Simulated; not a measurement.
**Al2InSb2As (zincblende [001] superlattice): band gap by G0W0 on PBEsol**

Aim: the quasiparticle gap of Al2InSb2As (zincblende [001] superlattice), starting from PBEsol.

Calculated with an electronic-structure code; PBEsol, then G0W0 on it, plane waves, PAW.

### Step 1. Set-up

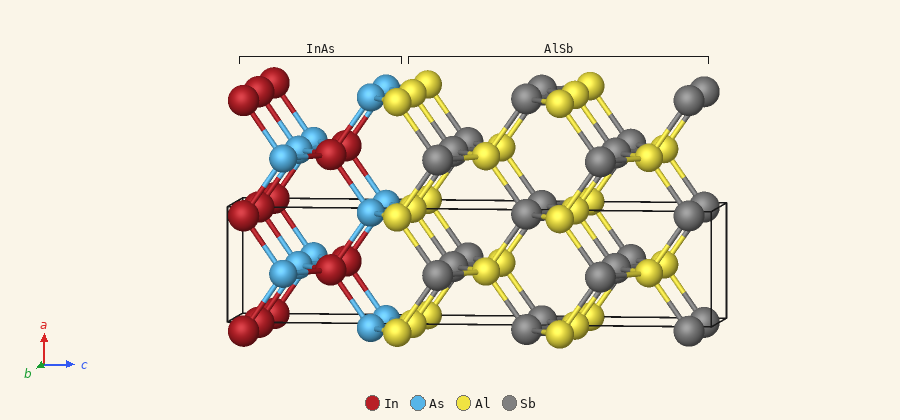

The starting structure, seen from the side, with the c axis across the page (indium red, arsenic blue, aluminium yellow, antimony grey). 2×2×1 cells are drawn. Some periodic images of atoms are drawn too.

The cell holds 12 atoms: 2 In, 2 As, 4 Al and 4 Sb. Cell: a = 4.346 Å, b = 4.330 Å, c = 18.345 Å, α = 90.0°, β = 90.0°, γ = 90.0°. It derives from InAs. Regions: InAs, 4 atoms (2 In and 2 As); AlSb, 8 atoms (4 Al and 4 Sb). The structure's axis is c.

The structure was relaxed with PBEsol. The runs that relaxed it are not among those shown. Spin-orbit coupling is left out unless a step names it.

The logs state that the PAW files were generated under PBE.

### Step 2. Bands along the symmetry lines

Levels along a band path and on the mesh show where this functional puts the band edges.

This step: DFT, PBEsol, plane waves, PAW; PAW set soft_1.

input.yaml reads:

```yaml
crystal:
  lattice:
    - [4.3461366241, 0.0, 0.0]
    - [0.0, 4.3295074233, 0.0]
    - [0.0, 0.0, 18.3449029213]
  atoms:
    - { symbol: In, position: [0.0, 0.0, 0.0484018923] }
    - { symbol: As, position: [0.5, 0.0, 0.1303453711] }
    - { symbol: In, position: [0.5, 0.5, 0.2128418106] }
    - { symbol: As, position: [0.0, 0.5, 0.2957213601] }
    - { symbol: Al, position: [0.0, 0.0, 0.3660373664] }
    - { symbol: Sb, position: [0.5, 0.0, 0.4495942021] }
    - { symbol: Al, position: [0.5, 0.5, 0.5336805127] }
    - { symbol: Sb, position: [0.0, 0.5, 0.6176473286] }
    - { symbol: Al, position: [0.0, 0.0, 0.7019290415] }
    - { symbol: Sb, position: [0.5, 0.0, 0.7858660113] }
    - { symbol: Al, position: [0.5, 0.5, 0.8703319099] }
    - { symbol: Sb, position: [0.0, 0.5, 0.9532408047] }
kpoints:
  mp_grid: { grid: [6, 6, 2] }
  band_path:
    path:
      - [[0.0, 0.0, 0.0], [0.5, 0.0, 0.0], [0.5, 0.5, 0.0], [0.0, 0.5, 0.0], [0.0, 0.0, 0.0], [0.0, 0.0, 0.5], [0.5, 0.0, 0.5], [0.5, 0.5, 0.5], [0.0, 0.5, 0.5], [0.0, 0.0, 0.5]]
      - [[0.5, 0.0, 0.0], [0.5, 0.0, 0.5]]
      - [[0.0, 0.5, 0.0], [0.0, 0.5, 0.5]]
      - [[0.5, 0.5, 0.0], [0.5, 0.5, 0.5]]
    npoints: 10
hamiltonian:
  xc: pbesol
  pseudopotentials: { kind: paw, paw: { folder: soft_1 }, xc_functional: pbe }
scf:
  occupations: { method: fermi_dirac, width: 0.02 }
  n_extra_bands: 8
output:
  eigenvalues: true
  write_density: true
  write_potential: true
  elf: true
  volumetric_format: npy
```

The run is started by

```
dft run input.yaml --threads 3 --pin off --max-ram 92160MiB --backend cuda --events-out ev --progress --plain --runs-dir out --devices 1 --max-vram 13GiB
```

Numbers of over 12 decimals in the logs are rounded to 6 here.

What it wrote:

```text
scf.n_extra_bands = 8 over 64 filled bands (N_el = 128.0): the run solves 72 bands
GPUs: using 1 of 1 available (devices: 1).
Engine: dft, x86_64-unknown-linux-gnu
Pseudopotentials: kind: paw
Pseudopotential: In, paw, valence charge 13, recommended cutoff 420 eV (normal), soft_1/In.paw
Pseudopotential: As, paw, valence charge 15, recommended cutoff 420 eV (normal), soft_1/As.paw
Pseudopotential: Al, paw, valence charge 3, recommended cutoff 420 eV (normal), soft_1/Al.paw
Pseudopotential: Sb, paw, valence charge 15, recommended cutoff 420 eV (normal), soft_1/Sb.paw
Functional definition: PBEsol
  exchange = pbesol_x
  correlation = pbesol_c
device memory: the entry about to start is reckoned to put 6.3 GiB on a device that reports 52.9 GiB free (of which the cap on the GPU budget leaves the run 13.0 GiB)
GPU FFT provider: cuFFT
GPU libraries: cuBLAS 13.8.2, cuFFT 12.4.0, cuSOLVER 12.3.4
Crystal: 12 atoms, lattice volume = 345.189 Å³
Basis set: ecut = 420 eV, 6761 PW (Γ)
Bands: 72, of which v1, the nominal top of the filled ones, is band 64 counted from 1 (63 counted from 0)
Symmetry: 4 space group operations
Space group: Pmm2 (ITA 25), of the structure as read, at distance tolerance 7.0e-5 Å
k-points: 32 of 72
Non-local potential: In, projectors of the file, l = 0: 2, l = 1: 2, l = 2: 2, l = 3: 1
Non-local potential: As, projectors of the file, l = 0: 2, l = 1: 2, l = 2: 3, l = 3: 1
Non-local potential: Al, projectors of the file, l = 0: 2, l = 1: 2, l = 2: 1
Non-local potential: Sb, projectors of the file, l = 0: 2, l = 1: 2, l = 2: 2, l = 3: 1
PAW form: soft (Blöchl's): semilocal exchange-correlation on the pseudo side does not see the compensation charge
PAW frozen core: In, regenerated for the run's functional, and the local potential with it (the file was generated under x = pbe(κ = 0.804, μ = 0.219515), c = pbe(β = 0.066725))
PAW frozen core: As, regenerated for the run's functional, and the local potential with it (the file was generated under x = pbe(κ = 0.804, μ = 0.219515), c = pbe(β = 0.066725))
PAW frozen core: Al, regenerated for the run's functional, and the local potential with it (the file was generated under x = pbe(κ = 0.804, μ = 0.219515), c = pbe(β = 0.066725))
PAW frozen core: Sb, regenerated for the run's functional, and the local potential with it (the file was generated under x = pbe(κ = 0.804, μ = 0.219515), c = pbe(β = 0.066725))
PAW one-centre angular grid: In, 590 points (default); XC on 64 Gauss nodes
PAW one-centre angular grid: As, 590 points (default); XC on 64 Gauss nodes
PAW one-centre angular grid: Al, 110 points (default); XC on 64 Gauss nodes
PAW one-centre angular grid: Sb, 590 points (default); XC on 64 Gauss nodes
Initial density: superposition of atomic densities (chi_scale 0.1, normalization cell, long waves kept (reshape's long-wave potential 0.45 eV rms))
Initial wavefunctions: pseudopotential atomic-orbital guess
GPU buffer pool allocated for 112500 grid points (all kernels)
GPU transforms: local potential and band sums: pruned to the plane-wave sphere, on 30×30×125
Functional: x = pbesol(κ = 0.804, μ = 0.123457), c = pbesol(β = 0.046)
SCF iter   1: F=—  HF=-48410.414416 eV  |F-HF|=—  |Δ(HF+E_count)|=         —  Δρ=2.79e-2  dr2=4.74e0  ethr=3.10e-3  ⟨swp⟩=7.3  Hψ=9750  notcnv=0
preconditioner: auto → Resta (q_TF=auto, 2.313 Å⁻¹)  ε∞=3.9  [insulator: Δε(μ)=0.704 eV  Ē_g=9.754 eV  σ=0.020 eV  W_gap=1.00  n_scr=84 (ndim 8)  ℏωp=16.5 eV  f_vac=0.000  D(μ)=0.00/eV (n_scr^D=0)  ε∞_Penn≈3.9]
SCF iter   2: F=—  HF=-48409.819515 eV  |F-HF|=—  |Δ(HF+E_count)|=   5.95e-1  Δρ=1.66e-2  dr2=1.05e0  ethr=3.10e-3  ⟨swp⟩=2.9  Hψ=3029  notcnv=0  defer=80
SCF iter   3: F=—  HF=-48409.647080 eV  |F-HF|=—  |Δ(HF+E_count)|=   1.72e-1  Δρ=7.58e-3  dr2=2.77e-1  ethr=8.21e-4  ⟨swp⟩=2.7  Hψ=2735  notcnv=0  defer=82
SCF iter   4: F=—  HF=-48409.605639 eV  |F-HF|=—  |Δ(HF+E_count)|=   4.14e-2  Δρ=1.07e-3  dr2=6.69e-3  ethr=2.17e-4  ⟨swp⟩=2.9  Hψ=4032  notcnv=0  defer=88
SCF iter   5: F=—  HF=-48409.608247 eV  |F-HF|=—  |Δ(HF+E_count)|=   2.61e-3  Δρ=4.38e-4  dr2=1.13e-3  ethr=5.23e-6  ⟨swp⟩=2.0  Hψ=4532  notcnv=0  defer=88
SCF iter   6: F=—  HF=-48409.609032 eV  |F-HF|=—  |Δ(HF+E_count)|=   7.85e-4  Δρ=1.45e-4  dr2=2.08e-4  ethr=8.85e-7  ⟨swp⟩=2.0  Hψ=4277  notcnv=0  defer=88
SCF iter   7: F=—  HF=-48409.608658 eV  |F-HF|=—  |Δ(HF+E_count)|=   3.74e-4  Δρ=5.50e-5  dr2=1.74e-5  ethr=1.63e-7  ⟨swp⟩=2.0  Hψ=4264  notcnv=0  defer=88
SCF iter   8: F=—  HF=-48409.609201 eV  |F-HF|=—  |Δ(HF+E_count)|=   5.43e-4  Δρ=1.70e-5  dr2=8.42e-6  ethr=1.36e-8  ⟨swp⟩=2.0  Hψ=2998  notcnv=0  defer=88
SCF iter   9: F=—  HF=-48409.609201 eV  |F-HF|=—  |Δ(HF+E_count)|=   1.38e-7  Δρ=6.82e-6  dr2=4.81e-7  ethr=6.58e-9  ⟨swp⟩=2.0  Hψ=4264  notcnv=0  defer=88
SCF iter  10: F=-48409.609201 eV  HF=-48409.609201 eV  |F-HF|=2.94e-8  |Δ(HF+E_count)|=   1.10e-7  Δρ=2.22e-6  dr2=2.44e-8  ethr=7.81e-11  ⟨swp⟩=11.2  Hψ=8932  notcnv=0
SCF 1 converged in 10 iterations: F = -48409.609201 eV  dr2 = 2.44e-8
  greatest PAW one-centre occupation: 0.999 electrons in one spin orbital (limit 2), on the As atom at site 1 (counted from 0), in its partial waves of l = 2
device memory: the entry about to start is reckoned to put 5.4 GiB on a device that reports 52.3 GiB free (of which the cap on the GPU budget leaves the run 13.0 GiB)
NSCF: frozen V_eff on 124 k-points
SCF converged after 10 iterations
Free energy (F): -48409.609201 eV
Harris-Foulkes:  -48409.609201 eV  (|F-HF|=2.94e-8)
Internal energy: -48409.609201 eV  (E = F + TS)
E sigma→0 (E₀):  -48409.609201 eV
Entropy (-TS):   -0.000000 eV (-0.000 meV/atom)
Fermi energy:    6.971411 eV
--- Per-component energies (eV) ---
  E_band       = -1489.710032
  E_kinetic    = 1377.686120
  E_local      = -17619.940070  (includes V_loc(G=0)·N_el)
  E_nonlocal   = 1487.004494
  E_hartree    = 8157.061022
  E_xc         = -959.301145
  E_vxc        = -799.661745  (∫ρ·V_xc dr)
  E_paw        = -31930.365709  (= ΣΔE_a)
  E_vpaw       = -2248.919603  (= ΣTr[D̂ρ^β])
  E_aug_tail   = 0.000799  (compensation charges beyond the density's cutoff)
  E_ewald      = -8925.563355
  E_core_change = 3.808644  (= ΣΔE_core)
  E_smearing   = -0.000000  (= −TS)
  E_closure    = 0.000000  (closes the sum)
  Σ components = -48409.609201   (vs F -48409.609201, Δ=0.00e0)
--- Band table (eV; the first three rows and the last of 32) ---
  k-point 0: bands = [... 60 lower, 5.9112, 6.4985, 6.5395, 6.6861, 7.2545, 7.6374, 7.9233, 8.0129, ... 4 higher]
  k-point 1: bands = [... 60 lower, 6.1368, 6.1967, 6.3311, 6.5796, 7.6109, 7.7453, 7.9597, 8.1115, ... 4 higher]
  k-point 2: bands = [... 60 lower, 5.8112, 5.9401, 6.0250, 6.4529, 7.9658, 8.0343, 8.4047, 8.5337, ... 4 higher]
  k-point 31: bands = [... 60 lower, 4.1681, 4.1926, 4.2109, 4.2379, 8.1342, 8.1555, 8.3053, 8.3133, ... 4 higher]
```

It took 16 s on 1 × NVIDIA H100 80GB HBM3 (shared by 6 runs) with 3 threads of AMD EPYC 7R13 (Zen 3), shared host; peak memory 1.3 GiB.

The column dr2 measures how far the density is from self-consistency, as an energy; F and HF (Harris–Foulkes) agree once it is small.

Numbers from this step:

```yaml
filled_bands: 64
gap: 0.5684 eV
valence_top_at: Γ
conduction_bottom_at: Γ
least_direct_gap: 0.5684 eV
```

Over mesh and path the gap is 0.568 eV, direct, at k = Γ.

The electronic bands at the labelled points (eV, zero at the top of the highest nominally filled band):

| point | band 61 | band 62 | band 63 | band 64 | band 65 | band 66 | band 67 | band 68 |
| --- | --- | --- | --- | --- | --- | --- | --- | --- |
| Γ | -0.77 | -0.19 | -0.15 | 0.00 | 0.57 | 0.95 | 1.24 | 1.33 |
| X | -1.04 | -1.03 | -1.00 | -0.42 | 1.17 | 1.29 | 1.62 | 1.71 |
| S | -2.35 | -2.35 | -2.34 | -2.32 | 1.09 | 1.10 | 1.36 | 1.43 |
| Y | -1.08 | -1.06 | -1.04 | -1.00 | 1.14 | 1.28 | 1.66 | 1.73 |
| Γ | -0.77 | -0.19 | -0.15 | 0.00 | 0.57 | 0.95 | 1.24 | 1.33 |
| Z | -0.55 | -0.49 | -0.35 | -0.11 | 0.92 | 1.06 | 1.27 | 1.43 |
| U | -1.04 | -1.03 | -1.00 | -0.42 | 0.87 | 0.94 | 1.88 | 2.13 |
| R | -2.52 | -2.49 | -2.48 | -2.45 | 1.45 | 1.47 | 1.62 | 1.63 |
| T | -1.06 | -1.04 | -1.04 | -1.00 | 0.85 | 0.92 | 2.08 | 2.08 |
| Z | -0.55 | -0.49 | -0.35 | -0.11 | 0.92 | 1.06 | 1.27 | 1.43 |
| jump to X | -1.04 | -1.03 | -1.00 | -0.42 | 1.17 | 1.29 | 1.62 | 1.71 |
| U | -1.04 | -1.03 | -1.00 | -0.42 | 0.87 | 0.94 | 1.88 | 2.13 |
| jump to Y | -1.08 | -1.06 | -1.04 | -1.00 | 1.14 | 1.28 | 1.66 | 1.73 |
| T | -1.06 | -1.04 | -1.04 | -1.00 | 0.85 | 0.92 | 2.08 | 2.08 |
| jump to S | -2.35 | -2.35 | -2.34 | -2.32 | 1.09 | 1.10 | 1.36 | 1.43 |
| R | -2.52 | -2.49 | -2.48 | -2.45 | 1.45 | 1.47 | 1.62 | 1.63 |

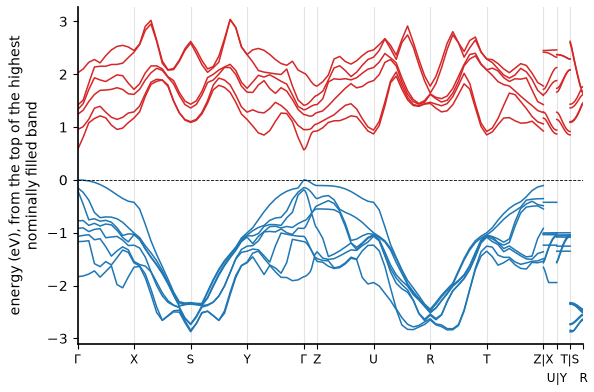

Electronic bands along the path; lines of filled and empty bands in two colours.

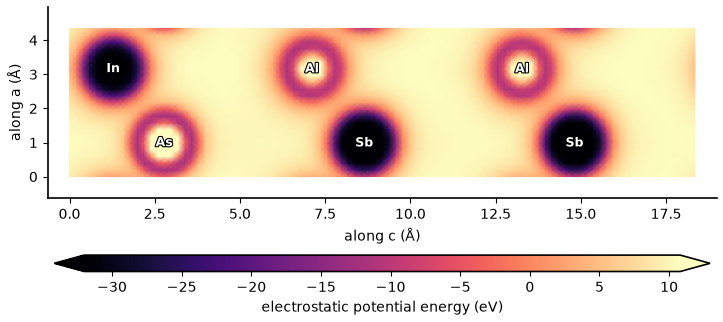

Electrostatic potential energy in the ca plane at fractional y = 0.000, with atoms of In and As and Al and Sb within 0.2 Å of it. With pseudopotentials it is smooth inside the atoms' cores, unlike the true potential. The map starts off the cell's origin, so that atoms lie inside it.

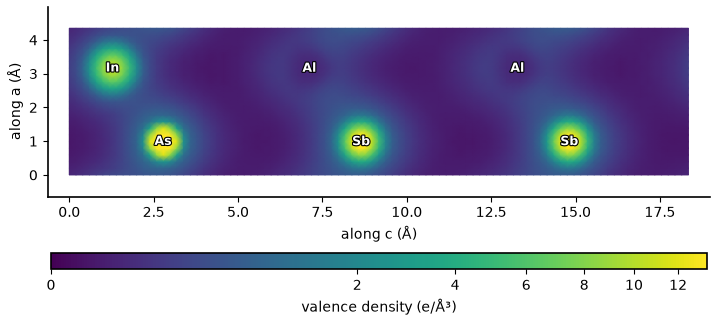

Valence density in the ca plane at fractional y = 0.000, with atoms of In and As and Al and Sb within 0.2 Å of it. It is the smooth field of the valence electrons, not physical close to the nuclei. The map starts off the cell's origin, so that atoms lie inside it. The colour scale is stretched toward low values.

(Part 1 of 3 ends here.)

[Paths, hosts, dates, memory and timing lines, banners, echoed tables and standing remarks are left out of the program output.]

[Logs are printed without paths, hosts, clocks, repeated set-up lines and the standing remarks that a program may print on its own settings, such as how far it seeks lower states.]

[Runs of the session that timed out or met a known fault of the program may be left out.]

[Cells called generated may have been cut or substituted from an entry of the Crystallography Open Database or the Materials Project.]

[Hosts, paths, dates, database ids (printed as entryN), source tags and the programs' standing remarks are cut or masked in the printed files.]

[Where an RPA ε∞ is given, it is that of the G0W0 mesh and is not shown converged in it. Names of k-points follow the symmetry that the program found, which can be lower than the space group named. Band edges on a path are those of the sampled points; other points can move an edge, and change direct to indirect where valleys lie close.]

[Hybrid gaps are those of their k-mesh and are not shown converged in it.]
